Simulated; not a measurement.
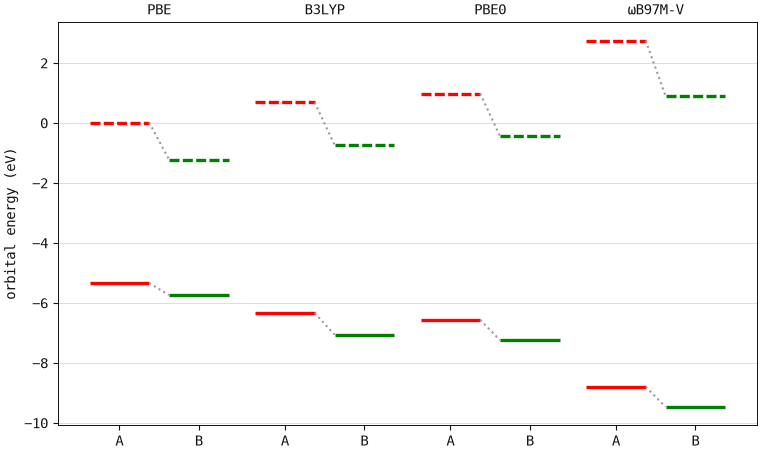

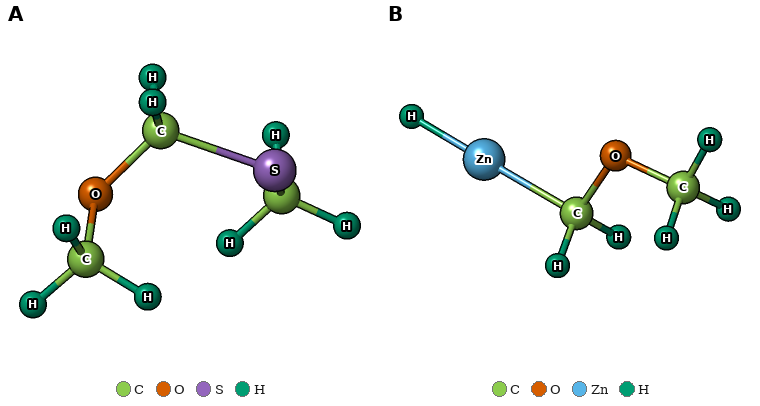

One change: A, C₃H₈OS (SMILES COCSC), becomes B, C₂H₆OZn (SMILES CO[CH2][ZnH]). CH₃S (bound through S) on C is replaced by ZnH. HOMO (solid) and LUMO (dashed) computed in def2-TZVPP at PBE0-D4/def2-TZVP geometries, both minima by their frequencies, gas phase. Empty levels above zero depend strongly on the basis.

Question: What does the change do to HOMO and LUMO?

Answer: PBE: the HOMO falls by 0.40 eV, the LUMO falls by 1.23 eV, and the separation goes from 5.35 to 4.52 eV. B3LYP: the HOMO falls by 0.72 eV, the LUMO falls by 1.42 eV, and the separation goes from 7.02 to 6.33 eV. PBE0: the HOMO falls by 0.68 eV, the LUMO falls by 1.43 eV, and the separation goes from 7.54 to 6.80 eV. ωB97M-V: the HOMO falls by 0.67 eV, the LUMO falls by 1.85 eV, and the separation goes from 11.54 to 10.36 eV.

Question: Do the functionals agree on the effect?

Answer: They agree on the direction for both levels; the HOMO shift lies between −0.72 and −0.40 eV and the LUMO shift between −1.85 and −1.23 eV, while the separations themselves differ by up to 6.2 eV between functionals.

Known limits of this run: one conformer of each flexible molecule.
